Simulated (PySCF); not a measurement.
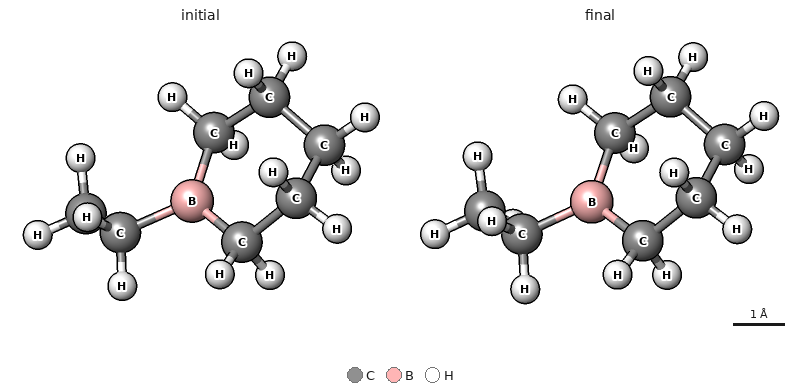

The structure of C7H15B before (left) and after (right) a relaxation, at one scale.

Style: ball-and-stick. Shown at a tilt.

The start comes from GFN2-xTB. Its atoms were then displaced at random by about 0.01 Å.

Method: PBE0-D3(BJ)/def2-SVP geometry optimisation, gas phase (PySCF). 

**Describe what moved and what it gained.**

An H atom moves most after the best rigid fit: 0.13 Å. By element the largest moves are H 0.13 Å, C 0.07 Å, B 0.03 Å. Among the contacts that change: C–H 1.058 → 1.102 Å, C–C 1.567 → 1.529 Å, B–C 1.546 → 1.575 Å, C–H 1.079 → 1.103 Å. Bond angles that change, for instance: B–C–H 107.9° → 101.7°, C–C–H 107.1° → 112.3°, B–C–H 106.7° → 101.8°. Over 6 geometry steps the energy falls by 0.236 eV. Cost: 3 min on 1 thread of Intel(R) Xeon(R) Processor @ 2.70GHz, on a shared host.
